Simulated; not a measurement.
# Calculations on SiNH6OCl

## 1. Relaxation

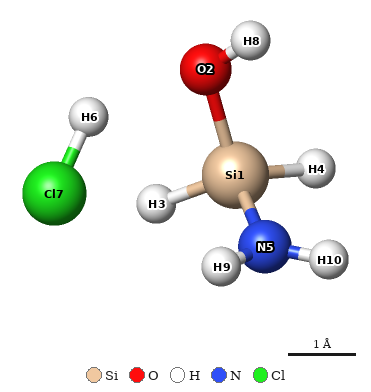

Starting structure of SiNH6OCl. A ball-and-stick model, seen at a tilt.

The run was meant to prepare an end point of a later path (reaction) calculation, from a guessed geometry; whether the relaxed structure still is that end point isn't judged here.

Theory: RKS B3LYP-D4/def2-SVP.

Input
```yaml
crystal:
  periodic: [false, false, false]
  atoms:
    - { symbol: Si, position_ang: [-0.188505, -0.87657, 0.180818] }
    - { symbol: O, position_ang: [0.855763, -0.150484, 1.363258] }
    - { symbol: H, position_ang: [0.777129, -1.529174, -0.729781] }
    - { symbol: H, position_ang: [-1.075253, -1.861409, 0.868341] }
    - { symbol: "N", position_ang: [-1.260221, 0.199736, -0.613041] }
    - { symbol: H, position_ang: [1.898141, 1.17625, -0.140145] }
    - { symbol: Cl, position_ang: [1.771212, 1.454257, -1.417213] }
    - { symbol: H, position_ang: [0.380469, 0.341099, 2.045536] }
    - { symbol: H, position_ang: [-0.927313, 0.946594, -1.213589] }
    - { symbol: H, position_ang: [-2.231323, 0.299802, -0.344082] }
basis:
  gaussian: { orbitals: def2-SVP }
hamiltonian:
  xc: b3lyp
  dispersion: d4
relax:
  f_tol: 0.03
  max_steps: 50
output:
  orbitals: {}
```

Run as
```bash
dft run input.yaml --threads 2 --pin off --max-ram 3072MiB --backend cpu --events-out ev --progress --plain --runs-dir out
```

Predict the outcome.

After 8 accepted moves (9 points after the start) the energy has fallen by 0.143 eV. Largest force component: 0.9 eV/Å at the start, 0.027 eV/Å at the end. The line search rejected the trial step at point 5 of the run, counted from 0. Cl7 moves most after the best rigid fit: 0.49 Å. By element the largest moves are Cl 0.49 Å, H 0.28 Å, O 0.26 Å, N 0.11 Å, Si 0.06 Å. Some distances before and after: Si1–O2 1.737 → 1.704 Å, H6–Cl7 1.313 → 1.318 Å. Bond angles that change, for instance: Si1–O2–H8 113.4° → 116.2°.

Step by step:

```csv
step,"E − E(0), eV","largest force component, eV/Å",note
0,0.0000,0.9010,
1,-0.0466,1.2372,
2,-0.1086,0.3827,
3,-0.1317,0.2487,
4,-0.1371,0.1883,
5,-0.1354,0.2337,rejected
6,-0.1397,0.0818,
7,-0.1421,0.0340,
8,-0.1426,0.0326,
9,-0.1428,0.0271,
```

The structure at the end:

```xyz
10

Si   -0.2296   -0.9242    0.1744
O     0.9355   -0.1171    1.1201
H     0.6227   -1.7264   -0.7318
H    -1.0851   -1.7554    1.0666
N    -1.2821    0.1172   -0.6880
H     1.6714    1.0537   -0.0335
Cl    1.8848    1.8093   -1.0924
H     0.6005    0.3776    1.8806
H    -0.9163    0.7946   -1.3518
H    -2.2017    0.3708   -0.3441
```

After the run, drawn alike:

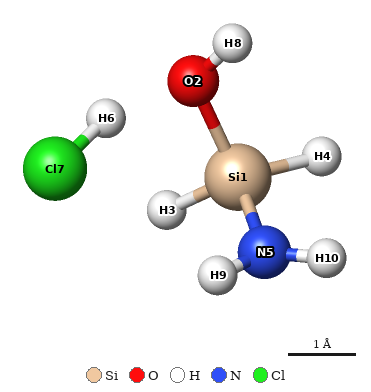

Limits of the set-up: the start holds two separate molecules, 2.3 Å apart at their closest, whose relative position is a soft coordinate.

## 2. Relaxation

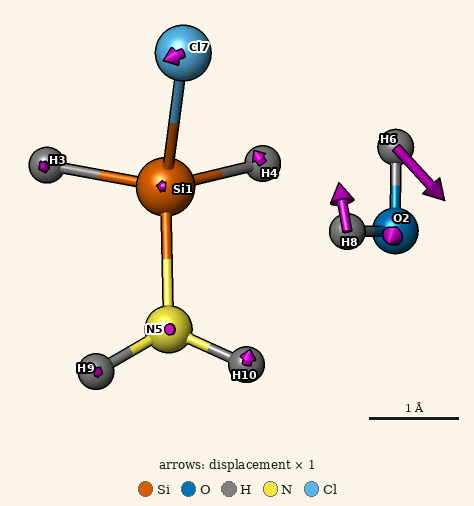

A relaxation of SiNH₆OCl. The starting structure is drawn; purple arrows show the displacements, at their true length. The two geometries are superimposed by the best rigid fit.

A ball-and-stick model, seen at a tilt.

The run was meant to prepare an end point of a later path (reaction) calculation, from a guessed geometry; whether the relaxed structure still is that end point isn't judged here.

Theory: RKS B3LYP-D4/def2-SVP. (no spin polarisation; force threshold 0.03 eV/Å; at most 50 steps)

**Which element moves most?**

Hydrogen: up to 0.84 Å, against 0.31 Å for oxygen.

**Describe the change and its energy.**

H6 moves most after the best rigid fit: 0.84 Å. Largest moves by element: H 0.84 Å, O 0.31 Å, Cl 0.27 Å, Si 0.11 Å, N 0.10 Å. Some distances before and after: N5–H10 1.015 → 1.021 Å. Among the angles between lasting bonds that change: Si1–N5–H10 119.2° → 115.1°, Si1–N5–H9 122.8° → 120.1°, H6–O2–H8 101.1° → 103.4°. After 13 accepted moves (15 points after the start) the energy has fallen by 2.04 kcal/mol. The largest force component goes from 0.077 to 0.03 eV/Å. The line search rejected the trial steps at points 2, 9 of the run, counted from 0. Cost: 23 s on 2 threads of Intel(R) Xeon(R) 6975P-C (Granite Rapids), with other jobs on the host, peak memory 0.21 GiB.

Limits of the set-up: the start holds two separate molecules, 2.4 Å apart at their closest, whose relative position is a soft coordinate.

## 3. Path

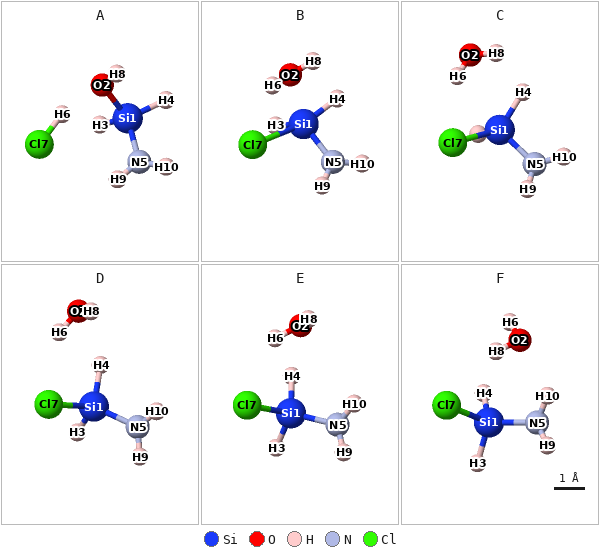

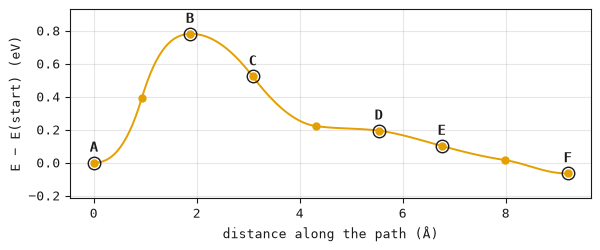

NEB run on SiNH6OCl. Images are numbered from 0 (start) to 8 (end). Frames A to F are images 0, 2, 3, 5, 6, 8. The picture is a ball-and-stick view, seen at a tilt.

These are results of an electronic-structure code, RKS B3LYP-D4/def2-SVP, not measurements. Run with 7 movable images; climbing image; force threshold 0.03 eV/Å; iteration limit 60; starting path through a guess of the saddle point.

**Describe the mechanism and the energy profile.**

The highest point, image 2, lies 0.78 eV above the start and 0.85 eV above the end; the end is at −0.06 eV relative to the start. Breaking: H6–Cl7 (1.32 → 2.11 at the top → 3.59 Å), Si1–O2 (1.70 → 2.00 at the top → 3.28 Å). Forming: O2–H6 (1.80 → 0.99 at the top → 0.97 Å), Si1–Cl7 (3.68 → 2.36 at the top → 2.13 Å). The band converged in 49 iterations, with a climbing image at the top. At the top, the vibrational analysis gives one imaginary mode (44i cm⁻¹), as a transition state must have.
